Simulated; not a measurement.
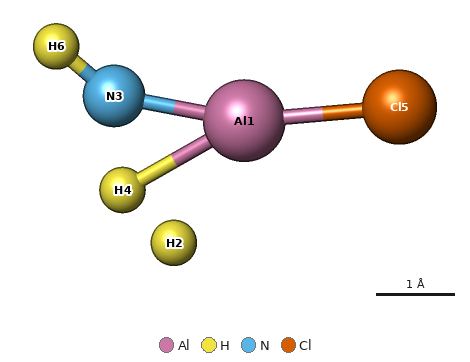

Fig. 1: The starting structure (ball-and-stick view, seen at a tilt; atoms are numbered from 1 in the order of the input). Sticks mark near contacts. Bond lengths as drawn: Al–Cl 2.03 Å, Al–H 1.90 Å, Al–N 1.71 Å and H–N 1.01 Å.

## Run report: AlNH$_{3}$Cl, molecular dynamics (part 1 of 2)

The run: molecular dynamics of AlNH$_{3}$Cl. Method and program: UKS revPBE-D4/def2-SVP.

It belongs to a series of runs on one base structure; here: dynamics from the start. Figures and captions count atoms from 1; the log counts them from 0 in places.

Input
```yaml
crystal:
  periodic: [false, false, false]
  atoms:
    - { symbol: Al, position_ang: [0.2196, 0.5048, 0.577] }
    - { symbol: H, position_ang: [1.2496, -0.6397, -0.7018] }
    - { symbol: "N", position_ang: [-0.9151, -0.3324, -0.3915] }
    - { symbol: H, position_ang: [0.2802, -0.7485, -0.8452] }
    - { symbol: Cl, position_ang: [1.0505, 1.7225, 1.9709] }
    - { symbol: H, position_ang: [-1.8849, -0.5066, -0.6094] }
magnetization:
  spin_polarized: true
basis:
  gaussian: { orbitals: def2-SVP }
hamiltonian:
  xc: revpbe
  dispersion: d4
md:
  timestep: 0.5
  n_steps: 150
  ensemble: nve
  temperature: 1000.0
  initial_velocities: maxwell_boltzmann
  seed: 641642
```

Run on 1 thread of Intel Xeon (Sapphire Rapids), 10 GiB of memory available, shared host.

Command:
```bash
dft run input.yaml --threads 1 --pin off --max-ram 2048MiB --backend cpu --events-out ev --progress --plain --runs-dir out
```

The program's output
```
Engine: dft, x86_64-unknown-linux-gnu
Functional definition: revPBE
  parameter kappa = 1.245
  parameter beta = 0.06672455060314922
  exchange = pbe_x(kappa = kappa, mu = beta*pi^2/3)
  correlation = pbe_c(beta = beta)
734 factors; their error is unknown
mean field evaluation 1: about -20634.0599 eV, gradient 5.2e1 eV
mean field evaluation 2: about -20528.6281 eV, gradient 1.1e2 eV
mean field evaluation 4: about -20645.7554 eV, gradient 1.4e1 eV
mean field evaluation 8: about -20646.8025 eV, gradient 1.7e-1 eV
mean field evaluation 16: about -20646.7610 eV, gradient 1.4e-4 eV
mean field -20646.76100399 eV, -758.7544720195 hartree, gradient 2.8e-5 eV, S^2 0.000000; 0 other end points of the search recorded, 0 dependent functions left out
the calculation of the forces begins
reference -20646.76104753 eV, -758.7544736195 hartree; 20, 20 occupied and 45, 45 virtual orbitals, 734 factors
md step     0: t =     0.00 fs  T =  1000.0 K  F+E_penalty+E_count = -20647.06304019 eV  E_kin = 0.517040 eV  conserved = -20646.54600019 eV  (30 SCF iters)
these checks for a lower state are left out or cut short: starts, cluster_reference, orbital_swaps, neighbouring_geometries, increment
734 factors; their error is unknown
mean field -20646.74761271 eV, -758.7539798988 hartree, gradient 7.4e-6 eV, S^2 0.000000; 0 other end points of the search recorded, 0 dependent functions left out
the calculation of the forces begins
reference -20646.74765621 eV, -758.7539814973 hartree; 20, 20 occupied and 45, 45 virtual orbitals, 734 factors
md step     1: t =     0.50 fs  T =   977.4 K  F+E_penalty+E_count = -20647.05156713 eV  E_kin = 0.505375 eV  conserved = -20646.54619187 eV  (31 SCF iters, 3 dispersion substeps)
[... from here on the SCF iterations and repeated set-up lines of each step are left out, up to the last step ...]
md step     2: t =     1.00 fs  T =   973.6 K  F+E_penalty+E_count = -20647.04975269 eV  E_kin = 0.503383 eV  conserved = -20646.54636959 eV  (32 SCF iters, 3 dispersion substeps)
md step     3: t =     1.50 fs  T =   982.7 K  F+E_penalty+E_count = -20647.05455133 eV  E_kin = 0.508075 eV  conserved = -20646.54647594 eV  (32 SCF iters, 3 dispersion substeps)
md step     4: t =     2.00 fs  T =  1000.8 K  F+E_penalty+E_count = -20647.06394072 eV  E_kin = 0.517466 eV  conserved = -20646.54647441 eV  (32 SCF iters, 3 dispersion substeps)
md step     5: t =     2.50 fs  T =  1027.6 K  F+E_penalty+E_count = -20647.07767736 eV  E_kin = 0.531314 eV  conserved = -20646.54636371 eV  (32 SCF iters, 3 dispersion substeps)
md step     6: t =     3.00 fs  T =  1066.0 K  F+E_penalty+E_count = -20647.09731686 eV  E_kin = 0.551147 eV  conserved = -20646.54617027 eV  (32 SCF iters, 3 dispersion substeps)
md step     7: t =     3.50 fs  T =  1121.4 K  F+E_penalty+E_count = -20647.12575391 eV  E_kin = 0.579822 eV  conserved = -20646.54593188 eV  (31 SCF iters, 3 dispersion substeps)
md step     8: t =     4.00 fs  T =  1201.0 K  F+E_penalty+E_count = -20647.16663057 eV  E_kin = 0.620941 eV  conserved = -20646.54568953 eV  (31 SCF iters, 3 dispersion substeps)
md step     9: t =     4.50 fs  T =  1311.8 K  F+E_penalty+E_count = -20647.22374595 eV  E_kin = 0.678254 eV  conserved = -20646.54549205 eV  (30 SCF iters, 3 dispersion substeps)
md step    10: t =     5.00 fs  T =  1460.1 K  F+E_penalty+E_count = -20647.30035935 eV  E_kin = 0.754941 eV  conserved = -20646.54541882 eV  (31 SCF iters, 3 dispersion substeps)
md step    11: t =     5.50 fs  T =  1648.7 K  F+E_penalty+E_count = -20647.39807265 eV  E_kin = 0.852458 eV  conserved = -20646.54561499 eV  (31 SCF iters, 3 dispersion substeps)
md step    12: t =     6.00 fs  T =  1873.2 K  F+E_penalty+E_count = -20647.51484394 eV  E_kin = 0.968521 eV  conserved = -20646.54632255 eV  (31 SCF iters, 3 dispersion substeps)
md step    13: t =     6.50 fs  T =  2115.7 K  F+E_penalty+E_count = -20647.64174354 eV  E_kin = 1.093892 eV  conserved = -20646.54785128 eV  (31 SCF iters, 3 dispersion substeps)
md step    14: t =     7.00 fs  T =  2337.8 K  F+E_penalty+E_count = -20647.75907623 eV  E_kin = 1.208741 eV  conserved = -20646.55033550 eV  (31 SCF iters, 3 dispersion substeps)
md step    15: t =     7.50 fs  T =  2480.9 K  F+E_penalty+E_count = -20647.83580737 eV  E_kin = 1.282717 eV  conserved = -20646.55309066 eV  (31 SCF iters, 3 dispersion substeps)
md step    16: t =     8.00 fs  T =  2490.4 K  F+E_penalty+E_count = -20647.84153688 eV  E_kin = 1.287651 eV  conserved = -20646.55388556 eV  (31 SCF iters, 3 dispersion substeps)
md step    17: t =     8.50 fs  T =  2377.5 K  F+E_penalty+E_count = -20647.77920289 eV  E_kin = 1.229247 eV  conserved = -20646.54995603 eV  (30 SCF iters, 3 dispersion substeps)
md step    18: t =     9.00 fs  T =  2274.9 K  F+E_penalty+E_count = -20647.71900067 eV  E_kin = 1.176221 eV  conserved = -20646.54278014 eV  (30 SCF iters, 3 dispersion substeps)
md step    19: t =     9.50 fs  T =  2375.2 K  F+E_penalty+E_count = -20647.76839244 eV  E_kin = 1.228072 eV  conserved = -20646.54032081 eV  (30 SCF iters, 3 dispersion substeps)
md step    20: t =    10.00 fs  T =  2737.4 K  F+E_penalty+E_count = -20647.96183990 eV  E_kin = 1.415338 eV  conserved = -20646.54650159 eV  (29 SCF iters, 3 dispersion substeps)
md step    21: t =    10.50 fs  T =  3202.7 K  F+E_penalty+E_count = -20648.21029563 eV  E_kin = 1.655939 eV  conserved = -20646.55435684 eV  (30 SCF iters, 5 dispersion substeps)
md step    22: t =    11.00 fs  T =  3551.1 K  F+E_penalty+E_count = -20648.39335583 eV  E_kin = 1.836071 eV  conserved = -20646.55728482 eV  (29 SCF iters, 5 dispersion substeps)
md step    23: t =    11.50 fs  T =  3674.5 K  F+E_penalty+E_count = -20648.45559027 eV  E_kin = 1.899880 eV  conserved = -20646.55571045 eV  (29 SCF iters, 5 dispersion substeps)
md step    24: t =    12.00 fs  T =  3592.5 K  F+E_penalty+E_count = -20648.41011455 eV  E_kin = 1.857490 eV  conserved = -20646.55262414 eV  (30 SCF iters, 5 dispersion substeps)
md step    25: t =    12.50 fs  T =  3381.4 K  F+E_penalty+E_count = -20648.29822869 eV  E_kin = 1.748344 eV  conserved = -20646.54988514 eV  (31 SCF iters, 5 dispersion substeps)
md step    26: t =    13.00 fs  T =  3117.7 K  F+E_penalty+E_count = -20648.15998439 eV  E_kin = 1.611986 eV  conserved = -20646.54799792 eV  (31 SCF iters, 5 dispersion substeps)
md step    27: t =    13.50 fs  T =  2857.5 K  F+E_penalty+E_count = -20648.02429931 eV  E_kin = 1.477436 eV  conserved = -20646.54686349 eV  (32 SCF iters, 5 dispersion substeps)
md step    28: t =    14.00 fs  T =  2635.9 K  F+E_penalty+E_count = -20647.90911777 eV  E_kin = 1.362862 eV  conserved = -20646.54625549 eV  (32 SCF iters, 5 dispersion substeps)
md step    29: t =    14.50 fs  T =  2472.2 K  F+E_penalty+E_count = -20647.82423803 eV  E_kin = 1.278236 eV  conserved = -20646.54600207 eV  (31 SCF iters, 5 dispersion substeps)
md step    30: t =    15.00 fs  T =  2374.5 K  F+E_penalty+E_count = -20647.77373910 eV  E_kin = 1.227701 eV  conserved = -20646.54603788 eV  (32 SCF iters, 5 dispersion substeps)
md step    31: t =    15.50 fs  T =  2341.3 K  F+E_penalty+E_count = -20647.75696899 eV  E_kin = 1.210556 eV  conserved = -20646.54641318 eV  (31 SCF iters, 5 dispersion substeps)
md step    32: t =    16.00 fs  T =  2360.6 K  F+E_penalty+E_count = -20647.76783546 eV  E_kin = 1.220548 eV  conserved = -20646.54728720 eV  (31 SCF iters, 5 dispersion substeps)
md step    33: t =    16.50 fs  T =  2405.5 K  F+E_penalty+E_count = -20647.79264967 eV  E_kin = 1.243762 eV  conserved = -20646.54888777 eV  (31 SCF iters, 5 dispersion substeps)
md step    34: t =    17.00 fs  T =  2429.4 K  F+E_penalty+E_count = -20647.80745476 eV  E_kin = 1.256110 eV  conserved = -20646.55134522 eV  (30 SCF iters, 5 dispersion substeps)
md step    35: t =    17.50 fs  T =  2366.3 K  F+E_penalty+E_count = -20647.77769603 eV  E_kin = 1.223481 eV  conserved = -20646.55421473 eV  (30 SCF iters, 5 dispersion substeps)
md step    36: t =    18.00 fs  T =  2150.3 K  F+E_penalty+E_count = -20647.66748237 eV  E_kin = 1.111809 eV  conserved = -20646.55567308 eV  (30 SCF iters, 5 dispersion substeps)
md step    37: t =    18.50 fs  T =  1772.0 K  F+E_penalty+E_count = -20647.46874326 eV  E_kin = 0.916196 eV  conserved = -20646.55254771 eV  (29 SCF iters, 5 dispersion substeps)
md step    38: t =    19.00 fs  T =  1353.7 K  F+E_penalty+E_count = -20647.24409265 eV  E_kin = 0.699899 eV  conserved = -20646.54419371 eV  (30 SCF iters, 5 dispersion substeps)
md step    39: t =    19.50 fs  T =  1135.0 K  F+E_penalty+E_count = -20647.12473093 eV  E_kin = 0.586815 eV  conserved = -20646.53791626 eV  (30 SCF iters, 5 dispersion substeps)
md step    40: t =    20.00 fs  T =  1276.3 K  F+E_penalty+E_count = -20647.20172912 eV  E_kin = 0.659875 eV  conserved = -20646.54185444 eV  (30 SCF iters, 5 dispersion substeps)
md step    41: t =    20.50 fs  T =  1675.6 K  F+E_penalty+E_count = -20647.41772661 eV  E_kin = 0.866366 eV  conserved = -20646.55136065 eV  (30 SCF iters, 5 dispersion substeps)
md step    42: t =    21.00 fs  T =  2073.0 K  F+E_penalty+E_count = -20647.62860737 eV  E_kin = 1.071808 eV  conserved = -20646.55679982 eV  (30 SCF iters, 5 dispersion substeps)
md step    43: t =    21.50 fs  T =  2287.8 K  F+E_penalty+E_count = -20647.73914395 eV  E_kin = 1.182859 eV  conserved = -20646.55628529 eV  (30 SCF iters, 5 dispersion substeps)
md step    44: t =    22.00 fs  T =  2298.4 K  F+E_penalty+E_count = -20647.74140448 eV  E_kin = 1.188371 eV  conserved = -20646.55303334 eV  (32 SCF iters, 5 dispersion substeps)
md step    45: t =    22.50 fs  T =  2175.9 K  F+E_penalty+E_count = -20647.67475246 eV  E_kin = 1.125031 eV  conserved = -20646.54972170 eV  (31 SCF iters, 5 dispersion substeps)
md step    46: t =    23.00 fs  T =  2007.7 K  F+E_penalty+E_count = -20647.58539910 eV  E_kin = 1.038083 eV  conserved = -20646.54731641 eV  (31 SCF iters, 5 dispersion substeps)
md step    47: t =    23.50 fs  T =  1863.0 K  F+E_penalty+E_count = -20647.50906897 eV  E_kin = 0.963222 eV  conserved = -20646.54584683 eV  (32 SCF iters, 5 dispersion substeps)
md step    48: t =    24.00 fs  T =  1785.8 K  F+E_penalty+E_count = -20647.46842611 eV  E_kin = 0.923343 eV  conserved = -20646.54508348 eV  (32 SCF iters, 5 dispersion substeps)
md step    49: t =    24.50 fs  T =  1800.0 K  F+E_penalty+E_count = -20647.47548086 eV  E_kin = 0.930662 eV  conserved = -20646.54481920 eV  (32 SCF iters, 5 dispersion substeps)
md step    50: t =    25.00 fs  T =  1913.6 K  F+E_penalty+E_count = -20647.53433818 eV  E_kin = 0.989386 eV  conserved = -20646.54495199 eV  (33 SCF iters, 5 dispersion substeps)
md step    51: t =    25.50 fs  T =  2122.0 K  F+E_penalty+E_count = -20647.64266366 eV  E_kin = 1.097157 eV  conserved = -20646.54550639 eV  (32 SCF iters, 5 dispersion substeps)
md step    52: t =    26.00 fs  T =  2407.3 K  F+E_penalty+E_count = -20647.79133846 eV  E_kin = 1.244696 eV  conserved = -20646.54664233 eV  (32 SCF iters, 5 dispersion substeps)
md step    53: t =    26.50 fs  T =  2734.1 K  F+E_penalty+E_count = -20647.96227036 eV  E_kin = 1.413640 eV  conserved = -20646.54863024 eV  (31 SCF iters, 5 dispersion substeps)
md step    54: t =    27.00 fs  T =  3043.0 K  F+E_penalty+E_count = -20648.12505236 eV  E_kin = 1.573359 eV  conserved = -20646.55169380 eV  (30 SCF iters, 5 dispersion substeps)
md step    55: t =    27.50 fs  T =  3249.1 K  F+E_penalty+E_count = -20648.23537453 eV  E_kin = 1.679907 eV  conserved = -20646.55546748 eV  (30 SCF iters, 5 dispersion substeps)
md step    56: t =    28.00 fs  T =  3260.4 K  F+E_penalty+E_count = -20648.24369040 eV  E_kin = 1.685761 eV  conserved = -20646.55792912 eV  (30 SCF iters, 5 dispersion substeps)
md step    57: t =    28.50 fs  T =  3042.6 K  F+E_penalty+E_count = -20648.12825006 eV  E_kin = 1.573132 eV  conserved = -20646.55511840 eV  (30 SCF iters, 5 dispersion substeps)
md step    58: t =    29.00 fs  T =  2715.7 K  F+E_penalty+E_count = -20647.94971622 eV  E_kin = 1.404138 eV  conserved = -20646.54557775 eV  (30 SCF iters, 5 dispersion substeps)
md step    59: t =    29.50 fs  T =  2553.8 K  F+E_penalty+E_count = -20647.85817244 eV  E_kin = 1.320401 eV  conserved = -20646.53777159 eV  (30 SCF iters, 5 dispersion substeps)
md step    60: t =    30.00 fs  T =  2755.4 K  F+E_penalty+E_count = -20647.96654274 eV  E_kin = 1.424628 eV  conserved = -20646.54191489 eV  (30 SCF iters, 5 dispersion substeps)
md step    61: t =    30.50 fs  T =  3216.3 K  F+E_penalty+E_count = -20648.21539540 eV  E_kin = 1.662970 eV  conserved = -20646.55242543 eV  (30 SCF iters, 5 dispersion substeps)
md step    62: t =    31.00 fs  T =  3651.4 K  F+E_penalty+E_count = -20648.44588739 eV  E_kin = 1.887913 eV  conserved = -20646.55797478 eV  (29 SCF iters, 5 dispersion substeps)
md step    63: t =    31.50 fs  T =  3871.6 K  F+E_penalty+E_count = -20648.55876800 eV  E_kin = 2.001793 eV  conserved = -20646.55697506 eV  (30 SCF iters, 5 dispersion substeps)
md step    64: t =    32.00 fs  T =  3864.3 K  F+E_penalty+E_count = -20648.55138842 eV  E_kin = 1.998018 eV  conserved = -20646.55337000 eV  (30 SCF iters, 5 dispersion substeps)
md step    65: t =    32.50 fs  T =  3709.2 K  F+E_penalty+E_count = -20648.46778382 eV  E_kin = 1.917795 eV  conserved = -20646.54998862 eV  (30 SCF iters, 3 dispersion substeps)
md step    66: t =    33.00 fs  T =  3495.9 K  F+E_penalty+E_count = -20648.35519372 eV  E_kin = 1.807542 eV  conserved = -20646.54765136 eV  (30 SCF iters, 3 dispersion substeps)
md step    67: t =    33.50 fs  T =  3292.1 K  F+E_penalty+E_count = -20648.24837462 eV  E_kin = 1.702124 eV  conserved = -20646.54625090 eV  (31 SCF iters, 3 dispersion substeps)
md step    68: t =    34.00 fs  T =  3139.9 K  F+E_penalty+E_count = -20648.16897623 eV  E_kin = 1.623475 eV  conserved = -20646.54550123 eV  (30 SCF iters, 3 dispersion substeps)
md step    69: t =    34.50 fs  T =  3062.9 K  F+E_penalty+E_count = -20648.12883667 eV  E_kin = 1.583642 eV  conserved = -20646.54519504 eV  (31 SCF iters, 3 dispersion substeps)
md step    70: t =    35.00 fs  T =  3070.4 K  F+E_penalty+E_count = -20648.13277131 eV  E_kin = 1.587518 eV  conserved = -20646.54525309 eV  (32 SCF iters, 3 dispersion substeps)
md step    71: t =    35.50 fs  T =  3160.2 K  F+E_penalty+E_count = -20648.17969728 eV  E_kin = 1.633973 eV  conserved = -20646.54572450 eV  (31 SCF iters, 3 dispersion substeps)
md step    72: t =    36.00 fs  T =  3317.2 K  F+E_penalty+E_count = -20648.26191093 eV  E_kin = 1.715138 eV  conserved = -20646.54677327 eV  (32 SCF iters, 3 dispersion substeps)
md step    73: t =    36.50 fs  T =  3508.7 K  F+E_penalty+E_count = -20648.36278459 eV  E_kin = 1.814145 eV  conserved = -20646.54863973 eV  (30 SCF iters, 3 dispersion substeps)
md step    74: t =    37.00 fs  T =  3679.2 K  F+E_penalty+E_count = -20648.45376928 eV  E_kin = 1.902276 eV  conserved = -20646.55149289 eV  (31 SCF iters, 3 dispersion substeps)
md step    75: t =    37.50 fs  T =  3748.9 K  F+E_penalty+E_count = -20648.49333896 eV  E_kin = 1.938349 eV  conserved = -20646.55498971 eV  (30 SCF iters, 3 dispersion substeps)
md step    76: t =    38.00 fs  T =  3630.9 K  F+E_penalty+E_count = -20648.43473881 eV  E_kin = 1.877300 eV  conserved = -20646.55743872 eV  (29 SCF iters, 3 dispersion substeps)
md step    77: t =    38.50 fs  T =  3284.5 K  F+E_penalty+E_count = -20648.25371451 eV  E_kin = 1.698216 eV  conserved = -20646.55549828 eV  (30 SCF iters, 3 dispersion substeps)
md step    78: t =    39.00 fs  T =  2801.1 K  F+E_penalty+E_count = -20647.99560464 eV  E_kin = 1.448270 eV  conserved = -20646.54733471 eV  (30 SCF iters, 3 dispersion substeps)
md step    79: t =    39.50 fs  T =  2422.3 K  F+E_penalty+E_count = -20647.79130026 eV  E_kin = 1.252402 eV  conserved = -20646.53889781 eV  (29 SCF iters, 3 dispersion substeps)
md step    80: t =    40.00 fs  T =  2369.5 K  F+E_penalty+E_count = -20647.76502992 eV  E_kin = 1.225151 eV  conserved = -20646.53987874 eV  (30 SCF iters, 3 dispersion substeps)
md step    81: t =    40.50 fs  T =  2620.3 K  F+E_penalty+E_count = -20647.90331951 eV  E_kin = 1.354812 eV  conserved = -20646.54850758 eV  (30 SCF iters, 3 dispersion substeps)
md step    82: t =    41.00 fs  T =  2945.1 K  F+E_penalty+E_count = -20648.07761212 eV  E_kin = 1.522724 eV  conserved = -20646.55488780 eV  (30 SCF iters, 3 dispersion substeps)
md step    83: t =    41.50 fs  T =  3143.0 K  F+E_penalty+E_count = -20648.18052899 eV  E_kin = 1.625056 eV  conserved = -20646.55547258 eV  (30 SCF iters, 3 dispersion substeps)
md step    84: t =    42.00 fs  T =  3160.7 K  F+E_penalty+E_count = -20648.18704026 eV  E_kin = 1.634190 eV  conserved = -20646.55284987 eV  (31 SCF iters, 3 dispersion substeps)
md step    85: t =    42.50 fs  T =  3047.6 K  F+E_penalty+E_count = -20648.12550760 eV  E_kin = 1.575728 eV  conserved = -20646.54977988 eV  (32 SCF iters, 3 dispersion substeps)
md step    86: t =    43.00 fs  T =  2881.5 K  F+E_penalty+E_count = -20648.03724381 eV  E_kin = 1.489844 eV  conserved = -20646.54739970 eV  (33 SCF iters, 3 dispersion substeps)
md step    87: t =    43.50 fs  T =  2729.0 K  F+E_penalty+E_count = -20647.95684577 eV  E_kin = 1.410994 eV  conserved = -20646.54585203 eV  (32 SCF iters, 3 dispersion substeps)
md step    88: t =    44.00 fs  T =  2635.9 K  F+E_penalty+E_count = -20647.90783589 eV  E_kin = 1.362860 eV  conserved = -20646.54497578 eV  (31 SCF iters, 3 dispersion substeps)
md step    89: t =    44.50 fs  T =  2629.0 K  F+E_penalty+E_count = -20647.90390791 eV  E_kin = 1.359306 eV  conserved = -20646.54460217 eV  (30 SCF iters, 3 dispersion substeps)
md step    90: t =    45.00 fs  T =  2720.0 K  F+E_penalty+E_count = -20647.95098416 eV  E_kin = 1.406346 eV  conserved = -20646.54463858 eV  (32 SCF iters, 3 dispersion substeps)
md step    91: t =    45.50 fs  T =  2907.7 K  F+E_penalty+E_count = -20648.04846278 eV  E_kin = 1.503375 eV  conserved = -20646.54508802 eV  (32 SCF iters, 3 dispersion substeps)
md step    92: t =    46.00 fs  T =  3177.9 K  F+E_penalty+E_count = -20648.18913669 eV  E_kin = 1.643088 eV  conserved = -20646.54604887 eV  (32 SCF iters, 3 dispersion substeps)
md step    93: t =    46.50 fs  T =  3500.8 K  F+E_penalty+E_count = -20648.35776471 eV  E_kin = 1.810067 eV  conserved = -20646.54769781 eV  (32 SCF iters, 3 dispersion substeps)
md step    94: t =    47.00 fs  T =  3826.7 K  F+E_penalty+E_count = -20648.52877973 eV  E_kin = 1.978566 eV  conserved = -20646.55021356 eV  (29 SCF iters, 3 dispersion substeps)
md step    95: t =    47.50 fs  T =  4083.1 K  F+E_penalty+E_count = -20648.66466138 eV  E_kin = 2.111150 eV  conserved = -20646.55351119 eV  (29 SCF iters, 3 dispersion substeps)
md step    96: t =    48.00 fs  T =  4182.9 K  F+E_penalty+E_count = -20648.71935373 eV  E_kin = 2.162746 eV  conserved = -20646.55660796 eV  (29 SCF iters, 5 dispersion substeps)
md step    97: t =    48.50 fs  T =  4059.3 K  F+E_penalty+E_count = -20648.65575669 eV  E_kin = 2.098837 eV  conserved = -20646.55691970 eV  (30 SCF iters, 5 dispersion substeps)
md step    98: t =    49.00 fs  T =  3738.3 K  F+E_penalty+E_count = -20648.48435391 eV  E_kin = 1.932858 eV  conserved = -20646.55149568 eV  (30 SCF iters, 5 dispersion substeps)
md step    99: t =    49.50 fs  T =  3397.5 K  F+E_penalty+E_count = -20648.29908415 eV  E_kin = 1.756631 eV  conserved = -20646.54245325 eV  (29 SCF iters, 5 dispersion substeps)
md step   100: t =    50.00 fs  T =  3282.6 K  F+E_penalty+E_count = -20648.23634213 eV  E_kin = 1.697236 eV  conserved = -20646.53910596 eV  (29 SCF iters, 5 dispersion substeps)
md step   101: t =    50.50 fs  T =  3479.6 K  F+E_penalty+E_count = -20648.34455972 eV  E_kin = 1.799098 eV  conserved = -20646.54546215 eV  (29 SCF iters, 5 dispersion substeps)
md step   102: t =    51.00 fs  T =  3825.3 K  F+E_penalty+E_count = -20648.53126863 eV  E_kin = 1.977857 eV  conserved = -20646.55341128 eV  (30 SCF iters, 5 dispersion substeps)
md step   103: t =    51.50 fs  T =  4091.1 K  F+E_penalty+E_count = -20648.67137732 eV  E_kin = 2.115286 eV  conserved = -20646.55609123 eV  (30 SCF iters, 5 dispersion substeps)
md step   104: t =    52.00 fs  T =  4168.7 K  F+E_penalty+E_count = -20648.70971832 eV  E_kin = 2.155394 eV  conserved = -20646.55432422 eV  (29 SCF iters, 5 dispersion substeps)
md step   105: t =    52.50 fs  T =  4078.4 K  F+E_penalty+E_count = -20648.65993612 eV  E_kin = 2.108702 eV  conserved = -20646.55123454 eV  (29 SCF iters, 5 dispersion substeps)
md step   106: t =    53.00 fs  T =  3893.9 K  F+E_penalty+E_count = -20648.56187137 eV  E_kin = 2.013297 eV  conserved = -20646.54857475 eV  (31 SCF iters, 5 dispersion substeps)
```

Timing: the revPBE-D4/def2-SVP dynamics run behind this (6 atoms in its input) needed 3.7 min (wall time) on one thread of Intel Xeon Platinum 8488C (Sapphire Rapids). The machine was shared, so the time is rough. The program was a development build.
